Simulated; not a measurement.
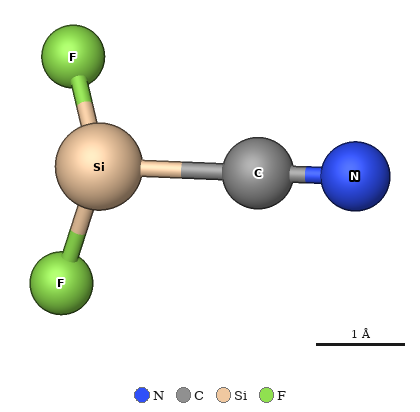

Figure 1. The input geometry (ball-and-stick view, seen at a tilt). Bond lengths as drawn: C–N 1.17 Å, C–Si 1.85 Å and F–Si 1.61 Å.

Run report: CF2NSi, single-point calculation

- system: CF2NSi, multiplicity 2
- method: CCSD(T)/def2-SVP, UHF

The geometry was optimised with r2SCAN/def2-SVP.

Log
```
Functional definition: HF
  name "HF"
  exchange = exact_x
  correlation = 0
these checks for a lower state are left out or cut short: cluster_reference, increment
710 factors; integrals over basis functions are off by at most 4.7e-4 eV
mean field evaluation 1: about -15774.5985 eV, gradient 3.0e1 eV
mean field evaluation 2: about -15774.6040 eV, gradient 3.0e1 eV
mean field evaluation 4: about -15778.9215 eV, gradient 3.6e0 eV
mean field evaluation 8: about -15779.0579 eV, gradient 2.4e-1 eV
mean field evaluation 16: about -15779.0611 eV, gradient 2.3e-6 eV
mean field -15779.06110261 eV, -579.8698000890 hartree, gradient 2.3e-6 eV, S^2 0.774595; 2 other end points of the search recorded, 0 dependent functions left out
9 core orbitals not correlated: weight in the atoms' cores, before any rotation towards them, 1.000 or more for the frozen orbitals, at most 0.000 for the correlated occupied ones
reference -15779.06110261 eV, -579.8698000890 hartree; 14, 13 occupied and 51, 52 virtual orbitals, 710 factors
second order -19.47607407 eV of doubles, -0.00000000 eV of singles
cycle   1  -19.07522182 eV  change    4.0e-1 eV  update   1.2e-1
cycle   2  -19.62588056 eV  change   -5.5e-1 eV  update   3.8e-2
cycle   3  -19.77884419 eV  change   -1.5e-1 eV  update   2.2e-2
cycle   4  -19.78557607 eV  change   -6.7e-3 eV  update   8.7e-3
cycle   5  -19.78487509 eV  change    7.0e-4 eV  update   4.7e-3
cycle   6  -19.78608678 eV  change   -1.2e-3 eV  update   1.8e-3
cycle   7  -19.78619358 eV  change   -1.1e-4 eV  update   8.2e-4
cycle   8  -19.78627410 eV  change   -8.1e-5 eV  update   2.9e-4
cycle   9  -19.78623398 eV  change    4.0e-5 eV  update   1.1e-4
cycle  10  -19.78619547 eV  change    3.9e-5 eV  update   4.3e-5
cycle  11  -19.78619683 eV  change   -1.4e-6 eV  update   2.1e-5
perturbative correction -0.56166127 eV, -0.0206406711 hartree
Total energy: -15799.40896071 eV, -580.6175700819 hartree
Checks for a lower state left out: cluster_reference, increment
```

This output came from the following input.

Input
```yaml
crystal:
  periodic: [false, false, false]
  atoms:
    - {symbol: N, position_ang: [1.946732, -1.078600, 1.126139]}
    - {symbol: C, position_ang: [1.052705, -0.650226, 0.512465]}
    - {symbol: Si, position_ang: [-0.395493, 0.185097, -0.279755]}
    - {symbol: F, position_ang: [-1.529260, -0.931621, -0.528954]}
    - {symbol: F, position_ang: [0.086117, 0.749450, -1.709495]}
basis:
  gaussian: {orbitals: def2-SVP}
magnetization: {spin_polarized: true, initial_magnetization: 1}
correlation: {method: ccsd_t, frozen_orbitals: {C: 1, F: 1, "N": 1, Si: 5}}
scf: {omitted_lower_state_checks: [cluster_reference, increment]}
```

Command:
```bash
dft run run.yaml --threads 1 --pin off --max-ram 3480MiB --events-out events.jsonl --progress --plain --runs-dir runs
```

Results in brief

```tsv
quantity	value
outcome	converged
total energy	−580.617570 hartree
SCF energy	−579.869800 hartree
MP2 energy	−580.585533 hartree
CCSD energy	−580.596929 hartree
correlation energy	−0.747770 hartree
(T) correction	−0.020641 hartree
basis functions	74
T1 diagnostic	0.019
⟨S²⟩	0.775
SCF solution under orbital rotations	stable
hardware	1 thread of Arm Neoverse V2, 24 GiB of memory available, shared host
wall time	17 s
peak memory	0.38 GiB
```
